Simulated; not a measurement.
# C2H9NOSi2: molecular dynamics, part 2 of 2

Aim: follow the molecule's vibrations and see whether its bonds hold. The start is relaxed first. Runs: 231 steps of 0.5 fs under a Nosé-Hoover thermostat at 1000 K; 364 steps of 0.25 fs under a Nosé-Hoover thermostat at 500 K. SMILES of the start: C[SiH2][SiH](N)C=O.

RKS PBE0-D4/STO-3G. The steps go on from the part before.

### Step 8. Snapshots as a file

Positions (Å) and forces (eV/Å):

```xyz
15
time_fs=16.5 T=597 dE=0.6882
C    -0.891   -1.948    0.125    0.944   -1.519   -0.370
Si    0.919   -1.227    0.171   -1.645   -1.608    0.605
Si    0.684    0.924   -0.183    1.290    0.710   -0.625
N    -0.174    1.276   -1.662   -0.595   -0.240   -0.795
C    -0.133    1.766    1.222   -1.130    1.103    0.740
O    -1.186    2.433    1.042    0.202   -0.111    0.599
H    -1.490   -1.974   -0.800    1.178   -0.525   -0.576
H    -1.547   -1.303    0.663   -0.319    0.807    1.744
H    -0.912   -2.979    0.607   -0.121    1.523   -0.759
H     1.406   -1.681    1.481   -0.071    0.637   -0.470
H     1.865   -1.690   -0.790    0.050   -0.581   -0.472
H     1.910    1.679   -0.315    0.293   -0.196    0.085
H    -1.018    0.663   -1.782    0.133    0.404    0.040
H    -0.525    2.267   -1.676    0.008   -0.453    0.103
H     0.385    1.753    2.223   -0.215    0.050    0.152
15
time_fs=33.0 T=436 dE=0.9927
C    -0.784   -1.835    0.144   -3.285   -0.189   -1.159
Si    0.918   -1.319    0.137    2.079    1.106   -1.054
Si    0.741    0.918   -0.162    0.152   -0.519   -0.326
N    -0.292    1.294   -1.639    0.478    0.229    1.093
C    -0.222    1.769    1.324   -1.404    0.753   -0.711
O    -1.177    2.522    0.938    1.243   -0.885    0.826
H    -1.017   -1.895   -0.946    0.082   -0.497    0.651
H    -1.526   -1.054    0.449    0.725   -1.032    0.650
H    -0.978   -2.830    0.570   -0.324    0.459    0.093
H     1.644   -1.239    1.355    0.252   -0.919    0.753
H     1.518   -2.242   -0.874    0.089    1.090    0.846
H     2.101    1.456   -0.211   -0.525    0.317   -0.213
H    -1.013    0.508   -1.661    0.227    0.485    0.113
H    -0.867    2.116   -1.271   -0.060   -0.350   -0.274
H    -0.079    1.621    2.469    0.273   -0.048   -1.289
15
time_fs=49.5 T=505 dE=0.9350
C    -0.925   -1.853    0.112    2.437    3.228   -0.036
Si    1.011   -1.341    0.136   -2.567   -0.520    0.000
Si    0.794    0.911   -0.162   -0.793    0.785    0.361
N    -0.348    1.316   -1.477    0.739   -0.880   -0.898
C    -0.309    1.720    1.203   -1.255    2.554   -1.336
O    -1.180    2.629    0.905    1.935   -2.376    0.306
H    -1.341   -2.049   -0.868   -0.163    0.135   -0.416
H    -1.450   -0.995    0.619    0.220   -1.021   -0.805
H    -1.050   -2.696    0.719   -0.347   -1.933    1.225
H     1.480   -2.000    1.347    0.184    0.775    0.021
H     1.803   -1.909   -0.913   -0.015   -0.189   -0.430
H     1.912    1.797   -0.444    0.310   -0.364    0.456
H    -0.897    0.446   -1.665   -0.509    0.209   -0.150
H    -1.020    1.997   -1.054   -0.302    0.035    0.306
H    -0.191    1.464    2.253    0.127   -0.439    1.393
15
time_fs=66.0 T=571 dE=0.8850
C    -0.823   -1.842    0.114    0.008   -2.495    1.078
Si    0.956   -1.351    0.113    0.808    1.506    1.224
Si    0.791    0.922   -0.135   -0.476   -1.306   -0.179
N    -0.389    1.284   -1.398    1.560    0.761   -0.331
C    -0.303    1.732    1.164   -1.659    0.774    2.075
O    -1.144    2.652    0.848    1.602   -1.875    0.663
H    -1.158   -2.062   -0.902   -0.510    0.470    0.128
H    -1.392   -1.112    0.656   -0.794    1.077   -0.437
H    -1.038   -2.748    0.732    0.571    0.287   -0.796
H     1.671   -1.744    1.350   -0.506    0.181   -0.763
H     1.687   -1.817   -1.012    0.217   -0.560   -0.476
H     2.081    1.581   -0.112   -0.046    0.257   -0.459
H    -0.872    0.520   -1.889   -0.227   -0.233    0.116
H    -1.038    1.940   -0.925   -0.593    0.043   -0.395
H    -0.344    1.254    2.248    0.046    1.112   -1.447
15
time_fs=82.5 T=495 dE=1.1170
C    -0.804   -1.933    0.148   -1.268   -2.603   -0.066
Si    0.940   -1.268    0.082    0.333   -2.930   -0.050
Si    0.732    0.885   -0.101   -0.083    1.869   -0.403
N    -0.314    1.314   -1.478   -0.165   -0.175   -0.254
C    -0.311    1.760    1.317    0.440    0.737   -3.591
O    -1.076    2.616    0.804   -0.407   -0.087    0.732
H    -1.046   -1.998   -0.946   -0.479    0.169    1.097
H    -1.570   -1.368    0.676    0.004    0.897   -0.241
H    -1.032   -2.989    0.564    1.365    1.691   -0.865
H     1.743   -1.468    1.253    0.003   -0.319    0.380
H     1.455   -2.219   -0.958    0.126    1.438    0.579
H     1.982    1.571   -0.434   -0.118   -0.081    0.735
H    -0.710    0.405   -1.813   -0.498    0.192   -0.222
H    -1.141    1.858   -1.095    0.417   -0.246    0.021
H    -0.281    1.647    2.381    0.331   -0.551    2.147
15
time_fs=99.0 T=622 dE=1.0324
C    -0.862   -2.071    0.136    1.941    1.462    1.438
Si    0.945   -1.300    0.097   -2.081    0.448    0.255
Si    0.662    0.930   -0.090    1.040   -0.907   -0.208
N    -0.238    1.322   -1.617    0.049    0.789    0.819
C    -0.215    1.822    1.257    0.541   -0.673    2.266
O    -1.089    2.601    0.872   -1.858    1.663    0.090
H    -1.569   -2.091   -0.670   -0.040    0.133   -1.084
H    -1.351   -1.555    0.985    0.132    0.042   -0.466
H    -0.703   -3.054    0.518   -0.129   -1.485    0.027
H     1.443   -1.817    1.361    0.294    0.372   -0.290
H     1.898   -1.443   -0.964   -0.015   -1.076   -0.346
H     1.886    1.698    0.088    0.217   -0.295   -0.798
H    -0.888    0.518   -1.828    0.031    0.097    0.220
H    -0.907    2.091   -1.269    0.366   -0.626   -0.368
H     0.107    1.772    2.394   -0.487    0.058   -1.556
15
time_fs=115.5 T=899 dE=0.7038
C    -0.713   -2.217    0.180   -2.078    3.116    0.747
Si    0.859   -1.340    0.107    1.805    0.830    1.235
Si    0.676    0.934   -0.131   -0.371   -0.767   -0.866
N    -0.134    1.331   -1.661   -0.246    0.066   -0.447
C    -0.223    1.973    1.232    1.982   -1.651   -0.674
O    -1.215    2.664    1.033   -1.768    1.219   -0.352
H    -1.166   -1.748   -0.696   -0.776   -1.070   -0.431
H    -1.345   -1.829    1.014    0.476   -1.020   -0.371
H    -0.650   -3.271    0.121   -0.200   -1.437   -0.064
H     1.646   -1.509    1.323   -0.107   -0.107   -0.246
H     1.522   -2.061   -0.936    0.586    0.389   -0.459
H     2.038    1.325   -0.363    0.337    0.570    0.441
H    -1.033    0.803   -1.722   -0.172   -0.139   -0.023
H    -0.472    2.328   -1.648    0.215   -0.140    0.137
H     0.250    1.906    2.216    0.317    0.141    1.372
```

On run 1: Against a set 1000 K the second half averages 608 K, going from 299 to 899 K over that half; 65 meV/atom has gone into potential energy, and a thermostat that acts over some 100 fs has not made it up in 116 fs. The conserved energy strays from its start by at most 0.42 meV/atom, 0.6 % of the mean kinetic energy, so a step of 0.5 fs is short enough over this time. No bond forms or breaks.

### Step 9. Run 2

364 steps of 0.25 fs under a Nosé-Hoover thermostat at 500 K, from the relaxed start.

Contents of input.yaml:

```yaml
crystal:
  periodic: [false, false, false]
  atoms:
    - { symbol: C, position_ang: [-0.854643, -2.034747, 0.142205] }
    - { symbol: Si, position_ang: [0.838695, -1.238386, 0.196608] }
    - { symbol: Si, position_ang: [0.723188, 0.970346, -0.239307] }
    - { symbol: "N", position_ang: [-0.095917, 1.235924, -1.796989] }
    - { symbol: C, position_ang: [-0.121548, 1.875589, 1.2275] }
    - { symbol: O, position_ang: [-1.262087, 2.389195, 1.218406] }
    - { symbol: H, position_ang: [-1.311987, -1.92854, -0.846182] }
    - { symbol: H, position_ang: [-1.533059, -1.584659, 0.873451] }
    - { symbol: H, position_ang: [-0.791244, -3.104412, 0.363838] }
    - { symbol: H, position_ang: [1.409494, -1.435878, 1.509665] }
    - { symbol: H, position_ang: [1.705285, -1.891554, -0.757208] }
    - { symbol: H, position_ang: [2.040652, 1.559706, -0.350835] }
    - { symbol: H, position_ang: [-1.098632, 0.941936, -1.710106] }
    - { symbol: H, position_ang: [-0.166724, 2.26709, -1.973651] }
    - { symbol: H, position_ang: [0.496725, 1.92769, 2.172005] }
basis:
  gaussian: { orbitals: STO-3G }
hamiltonian:
  xc: pbe0
  dispersion: d4
md:
  timestep: 0.25
  n_steps: 364
  ensemble: nvt_nose_hoover
  temperature: 500.0
  initial_velocities: maxwell_boltzmann
  seed: 209514
  nose_hoover: { tau: 300.0, chain_length: 1 }
scf:
  lower_state_search: "off"
```

Started as:

```console
> dft run input.yaml --threads 1 --pin off --max-ram 2048MiB --backend cpu --events-out ev --progress --plain --runs-dir out
```

Standard output, shortened:

```text
Warning: RAYON_NUM_THREADS=1 ignored (pool sized by the plan → 1); use --threads N
[...]
Functional definition: PBE0
[...]
656 factors; integrals over basis functions are off by at most 1.4e-5 eV
[...]
mean field -21244.57445512 eV, -780.7237111360 hartree, gradient 7.4e-6 eV, S^2 0.000000; 0 other end points of the search recorded, 0 dependent functions left out
[...]
reference -21244.57447544 eV, -780.7237118828 hartree; 32, 32 occupied and 15, 15 virtual orbitals, 656 factors
md step     0: t =     0.00 fs  T =   500.0 K  F+E_penalty+E_count = -21244.88389522 eV  E_kin = 0.840190 eV  conserved = -21244.04370523 eV  (14 SCF iters)
[...]
md step    19: t =     4.75 fs  T =   251.8 K  F+E_penalty+E_count = -21244.46619907 eV  E_kin = 0.423083 eV  conserved = -21244.04313824 eV  (15 SCF iters)
[...]
md step    38: t =     9.50 fs  T =   242.3 K  F+E_penalty+E_count = -21244.45013321 eV  E_kin = 0.407137 eV  conserved = -21244.04312175 eV  (14 SCF iters)
[...]
md step    57: t =    14.25 fs  T =   274.1 K  F+E_penalty+E_count = -21244.50338045 eV  E_kin = 0.460645 eV  conserved = -21244.04311000 eV  (15 SCF iters)
[...]
md step    76: t =    19.00 fs  T =   375.3 K  F+E_penalty+E_count = -21244.67329384 eV  E_kin = 0.630695 eV  conserved = -21244.04336490 eV  (16 SCF iters)
md step    77: t =    19.25 fs  T =   374.2 K  F+E_penalty+E_count = -21244.67137893 eV  E_kin = 0.628828 eV  conserved = -21244.04334535 eV  (16 SCF iters)
md step    78: t =    19.50 fs  T =   370.7 K  F+E_penalty+E_count = -21244.66547158 eV  E_kin = 0.622981 eV  conserved = -21244.04331330 eV  (16 SCF iters)
```

### Step 10. The output, continued: dynamics from the start

Output, continued, shortened:

```text
md step    79: t =    19.75 fs  T =   365.2 K  F+E_penalty+E_count = -21244.65609697 eV  E_kin = 0.613676 eV  conserved = -21244.04327131 eV  (16 SCF iters)
[...]
md step   105: t =    26.25 fs  T =   210.5 K  F+E_penalty+E_count = -21244.39527869 eV  E_kin = 0.353736 eV  conserved = -21244.04303405 eV  (15 SCF iters)
[...]
md step   131: t =    32.75 fs  T =   310.8 K  F+E_penalty+E_count = -21244.56330833 eV  E_kin = 0.522323 eV  conserved = -21244.04325372 eV  (13 SCF iters)
[...]
md step   157: t =    39.25 fs  T =   273.5 K  F+E_penalty+E_count = -21244.49916739 eV  E_kin = 0.459660 eV  conserved = -21244.04292997 eV  (15 SCF iters)
[...]
md step   183: t =    45.75 fs  T =   264.9 K  F+E_penalty+E_count = -21244.48354055 eV  E_kin = 0.445198 eV  conserved = -21244.04305673 eV  (15 SCF iters)
md step   184: t =    46.00 fs  T =   258.4 K  F+E_penalty+E_count = -21244.47242898 eV  E_kin = 0.434144 eV  conserved = -21244.04304646 eV  (15 SCF iters)
```

### Step 11. The log goes on: dynamics from the start

Output, continued, shortened:

```text
md step   185: t =    46.25 fs  T =   252.3 K  F+E_penalty+E_count = -21244.46223319 eV  E_kin = 0.424004 eV  conserved = -21244.04303842 eV  (15 SCF iters)
[...]
md step   206: t =    51.50 fs  T =   237.8 K  F+E_penalty+E_count = -21244.43685453 eV  E_kin = 0.399523 eV  conserved = -21244.04311526 eV  (14 SCF iters)
[...]
md step   227: t =    56.75 fs  T =   309.3 K  F+E_penalty+E_count = -21244.55608902 eV  E_kin = 0.519802 eV  conserved = -21244.04333187 eV  (15 SCF iters)
[...]
md step   248: t =    62.00 fs  T =   296.5 K  F+E_penalty+E_count = -21244.53312514 eV  E_kin = 0.498271 eV  conserved = -21244.04327650 eV  (15 SCF iters)
[...]
md step   363: t =    90.75 fs  T =   208.3 K  F+E_penalty+E_count = -21244.37441983 eV  E_kin = 0.350070 eV  conserved = -21244.04283718 eV  (15 SCF iters)
[...]
Atom 7 at    -1.485849    -2.207901     0.264584 Å, force     0.321675    -0.201139     0.264490 eV/Å
Atom 8 at    -0.374970    -3.291215    -0.575710 Å, force     0.561388    -0.961844     0.576929 eV/Å
Atom 9 at     0.920324    -1.398046     1.817114 Å, force    -0.044848     0.023728    -1.390464 eV/Å
Atom 10 at     2.029043    -1.927714    -0.255331 Å, force    -0.259107     0.821757     0.307756 eV/Å
Atom 11 at     1.761478     1.538242    -0.488523 Å, force     1.197160     0.305386    -0.231869 eV/Å
Atom 12 at    -1.347936     0.777204    -1.503045 Å, force    -1.343677    -0.689748     0.238448 eV/Å
Atom 13 at    -0.504138     2.076368    -1.880989 Å, force     0.288795     0.217651     0.012423 eV/Å
Atom 14 at     0.307269     1.623322     2.279778 Å, force    -0.219206     1.001472    -0.699115 eV/Å
Dipole moment:     0.021482    -0.133996     0.152025 e Å
Checks for a lower state left out: stability, starts, cluster_reference, orbital_swaps, neighbouring_geometries, increment
```

It took 14 min on 1 thread of Arm Neoverse V2, shared host; peak memory 0.11 GiB.

### Step 12. The trajectory

One step in 27; energies are changes from step 0:

| time (fs) | T (K) | potential energy change (meV/atom) | conserved energy change (meV/atom) |
| --- | --- | --- | --- |
| 0.0 | 500 | 0.0 | 0.00 |
| 6.8 | 205 | 33.1 | 0.05 |
| 13.5 | 283 | 24.3 | 0.04 |
| 20.2 | 350 | 16.9 | 0.04 |
| 27.0 | 197 | 34.1 | 0.05 |
| 33.8 | 285 | 24.3 | 0.05 |
| 40.5 | 261 | 27.0 | 0.06 |
| 47.2 | 235 | 30.1 | 0.05 |
| 54.0 | 257 | 27.7 | 0.05 |
| 60.8 | 264 | 27.0 | 0.04 |
| 67.5 | 291 | 24.2 | 0.03 |
| 74.2 | 274 | 26.1 | 0.02 |
| 81.0 | 310 | 22.3 | 0.04 |
| 87.8 | 322 | 21.1 | 0.02 |
| 91.0 | 202 | 34.7 | 0.06 |

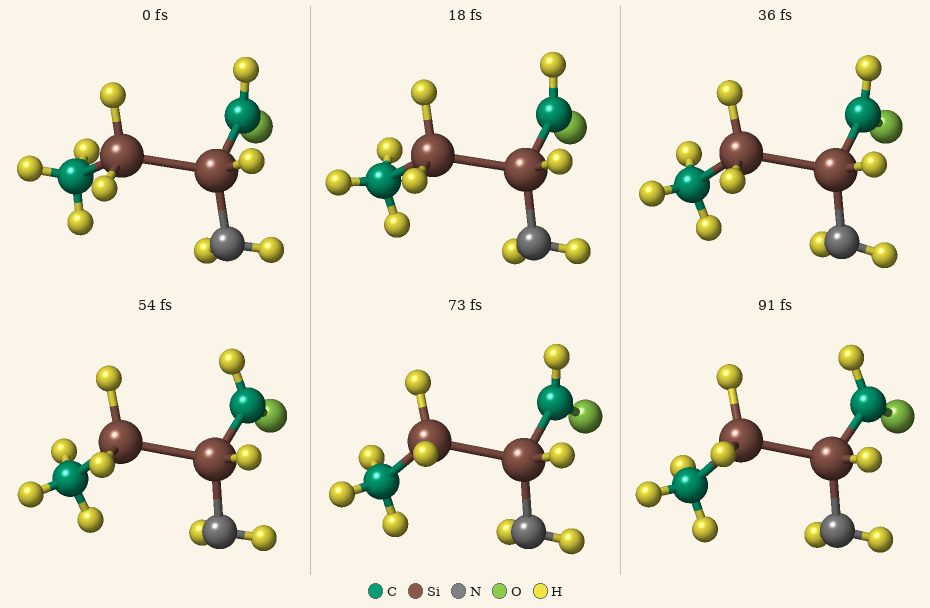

Six frames of the run, seen from a chosen angle. Sticks join atoms within a bonding distance in each frame.

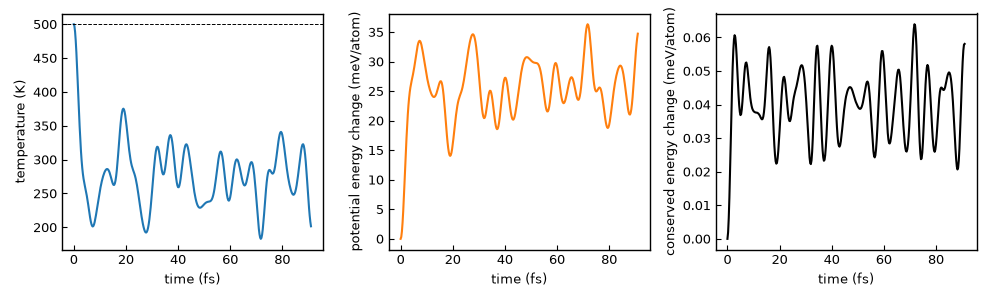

Traces against time; each panel has its own scale. The dashed line is the set temperature.

### Step 13. Positions and forces

Positions (Å) and forces (eV/Å):

```xyz
15
time_fs=13.0 T=286 dE=0.3606
C    -0.850   -2.072    0.075    1.830    0.059   -0.275
Si    0.847   -1.226    0.198   -0.763    0.040    0.932
Si    0.679    0.977   -0.211    1.206   -1.075   -0.344
N    -0.120    1.179   -1.761   -1.033    0.985   -0.419
C    -0.094    1.906    1.240    0.557   -0.901   -0.471
O    -1.203    2.436    1.183   -1.874    1.184   -0.137
H    -1.291   -1.881   -0.889   -0.535    0.453   -0.515
H    -1.516   -1.752    0.879   -0.083   -0.459   -0.009
H    -0.610   -3.138    0.049   -0.642   -0.211    0.707
H     1.283   -1.326    1.589    0.004   -0.198   -0.404
H     1.808   -1.915   -0.638   -0.085    0.154    0.000
H     2.006    1.405   -0.522    0.505    0.551    0.358
H    -1.135    0.907   -1.615    0.261    0.315   -0.298
H    -0.168    2.239   -1.909   -0.254   -0.886   -0.149
H     0.394    1.824    2.217    0.905   -0.011    1.024
15
time_fs=26.0 T=216 dE=0.4790
C    -0.765   -2.124   -0.026   -2.853    0.627    0.657
Si    0.824   -1.218    0.230    1.490   -1.238    0.524
Si    0.706    0.951   -0.208   -2.091    0.775   -0.209
N    -0.215    1.165   -1.753    1.554   -1.107    1.052
C    -0.093    1.893    1.290   -0.945    0.234   -1.467
O    -1.180    2.527    1.156    1.154   -0.513    0.953
H    -1.374   -1.739   -0.881    0.796   -0.486    0.417
H    -1.428   -1.943    0.851    0.441    0.469   -0.353
H    -0.810   -3.211   -0.030    0.964   -0.355   -0.665
H     1.278   -1.462    1.613   -0.289    0.254   -0.651
H     1.865   -1.782   -0.613   -0.187    0.030    0.077
H     1.947    1.639   -0.213    0.866    0.095   -0.593
H    -1.199    0.865   -1.714   -0.458   -0.209    0.341
H    -0.232    2.115   -2.119    0.062    1.210   -0.180
H     0.543    1.904    2.227   -0.505    0.215    0.099
15
time_fs=39.0 T=282 dE=0.3705
C    -0.788   -2.151   -0.087    2.173   -0.216   -0.113
Si    0.839   -1.252    0.259    0.211    0.534    0.661
Si    0.689    0.968   -0.215   -0.383   -1.118    0.732
N    -0.222    1.128   -1.700   -1.647    1.069   -1.026
C    -0.120    1.889    1.234    0.095    1.981    1.880
O    -1.147    2.617    1.178    0.041   -0.672   -0.515
H    -1.231   -1.737   -0.985   -0.507   -0.033   -0.199
H    -1.454   -2.119    0.768   -0.366   -0.145    0.047
H    -0.423   -3.171   -0.299   -0.976    0.100    0.137
H     1.234   -1.476    1.679   -0.193    0.140   -1.080
H     1.880   -1.758   -0.627   -0.246   -0.143    0.327
H     1.946    1.554   -0.485    0.867    0.447    0.063
H    -1.239    0.893   -1.496    0.596   -0.084   -0.168
H    -0.323    2.152   -2.011    0.446   -1.031    0.477
H     0.430    1.979    2.263   -0.112   -0.828   -1.222
15
time_fs=52.0 T=238 dE=0.4466
C    -0.731   -2.194   -0.160   -0.672    0.521   -0.013
Si    0.851   -1.262    0.279    0.219   -0.815    0.979
Si    0.681    0.957   -0.203   -0.879   -0.845   -0.145
N    -0.281    1.104   -1.689    0.289   -0.643    0.045
C    -0.109    1.987    1.218    0.565   -1.995    0.425
O    -1.136    2.688    1.187    0.036    0.482    0.054
H    -1.237   -1.771   -1.022    0.028    0.770   -0.350
H    -1.508   -2.205    0.618    0.433   -0.194    0.132
H    -0.555   -3.202   -0.514    0.427   -0.685    0.535
H     1.246   -1.485    1.711   -0.537    0.245   -1.181
H     1.873   -1.969   -0.489   -0.062    0.608    0.079
H     1.951    1.467   -0.524    1.048    0.562   -0.118
H    -1.275    0.872   -1.459   -0.159    0.021    0.003
H    -0.306    2.124   -1.834   -0.356    0.974   -0.569
H     0.344    1.591    2.191   -0.382    0.994    0.122
15
time_fs=65.0 T=265 dE=0.4050
C    -0.684   -2.208   -0.242   -0.636    0.245    0.475
Si    0.846   -1.284    0.294    0.967    0.430    0.966
Si    0.681    0.925   -0.200   -2.704    0.333    0.184
N    -0.352    1.107   -1.703    1.401   -0.105    0.564
C    -0.131    1.974    1.275    0.336   -0.485   -1.209
O    -1.086    2.764    1.173   -0.567    0.270   -0.372
H    -1.169   -1.663   -1.090    0.285   -1.013    0.604
H    -1.378   -2.251    0.617   -0.031    0.483   -0.415
H    -0.502   -3.271   -0.437    0.184    0.198   -0.730
H     1.042   -1.442    1.780   -0.079    0.052   -1.447
H     2.064   -1.700   -0.413   -0.535   -0.195    0.388
H     1.930    1.542   -0.370    1.137    0.460   -0.401
H    -1.307    0.797   -1.432   -0.441    0.219   -0.062
H    -0.451    2.107   -2.037   -0.010   -0.508    0.600
H     0.330    1.884    2.272    0.692   -0.385    0.857
15
time_fs=78.0 T=312 dE=0.3305
C    -0.653   -2.223   -0.294    1.188   -0.803   -0.303
Si    0.855   -1.272    0.300    0.479   -0.104    1.464
Si    0.612    0.926   -0.191   -0.830   -1.186    1.426
N    -0.347    1.072   -1.659   -1.549    0.297   -0.323
C    -0.123    1.938    1.293   -0.451    1.874   -1.299
O    -1.025    2.821    1.140    0.668   -1.322    0.315
H    -1.063   -1.800   -1.210   -0.162    0.068   -0.118
H    -1.417   -2.229    0.484   -0.148   -0.198   -0.055
H    -0.312   -3.260   -0.527   -0.698    0.641    0.303
H     0.925   -1.489    1.792   -0.006    0.329   -1.416
H     2.127   -1.797   -0.230   -0.747    0.196    0.072
H     1.844    1.530   -0.479    1.100    0.620   -0.177
H    -1.371    0.830   -1.444    0.998   -0.042   -0.103
H    -0.442    2.107   -1.819    0.082    0.076   -0.295
H     0.471    1.967    2.235    0.077   -0.446    0.511
15
time_fs=91.0 T=202 dE=0.5210
C    -0.583   -2.260   -0.359   -1.281    0.882   -0.440
Si    0.854   -1.250    0.320    0.019   -1.657    1.103
Si    0.552    0.906   -0.144    0.301    0.069   -1.439
N    -0.381    1.069   -1.639    0.704    0.302   -0.343
C    -0.051    1.995    1.238   -1.240   -0.934    1.747
O    -0.971    2.841    1.126    0.570    0.159    0.299
H    -0.955   -1.927   -1.337    0.425    0.662   -0.006
H    -1.486   -2.208    0.265    0.322   -0.201    0.265
H    -0.375   -3.291   -0.576    0.561   -0.962    0.577
H     0.920   -1.398    1.817   -0.045    0.024   -1.391
H     2.029   -1.928   -0.255   -0.259    0.822    0.308
H     1.762    1.538   -0.488    1.197    0.305   -0.232
H    -1.348    0.777   -1.503   -1.344   -0.690    0.238
H    -0.504    2.076   -1.881    0.289    0.218    0.012
H     0.307    1.623    2.280   -0.219    1.002   -0.699
```

Reading of run 2. Against a set 500 K the second half averages 268 K with a spread of 34 K; 27 meV/atom has gone into potential energy, and a thermostat that acts over some 300 fs has not made it up in 91 fs. The conserved energy strays from its start by at most 0.06 meV/atom, 0.2 % of the mean kinetic energy, so a step of 0.25 fs is short enough over this time. The bonding pattern survives the run.

### Step 14. Results

What follows sums up all 2 parts.

| quantity | value |
| --- | --- |
| relaxation of the start | 13 moves, 0.986 eV lower |
| run 1: length | 231 steps of 0.5 fs |
| run 1: temperature, first and last step | 1000 and 899 K |
| run 1: temperature, second half | mean 608 K, from 299 to 961 K |
| run 1: potential energy, second half | +65 meV/atom from this run's first step |
| run 1: largest change of the conserved energy | 0.42 meV/atom |
| run 1: bonds formed or broken | 0 |
| run 2: length | 364 steps of 0.25 fs |
| run 2: temperature, first and last step | 500 and 202 K |
| run 2: temperature, second half | mean 268 K, from 183 to 341 K |
| run 2: potential energy, second half | +27 meV/atom from this run's first step |
| run 2: largest change of the conserved energy | 0.06 meV/atom |
| run 2: bonds formed or broken | 0 |

In words: Mean temperatures of the second halves: 608 K, 268 K. No bond formed or broke in any run. A run of 91 fs with 15 atoms shows the motion but fixes no equilibrium value. The nuclei move classically, without zero-point motion, which matters most for hydrogen. In so small a basis the energies are only a sketch.
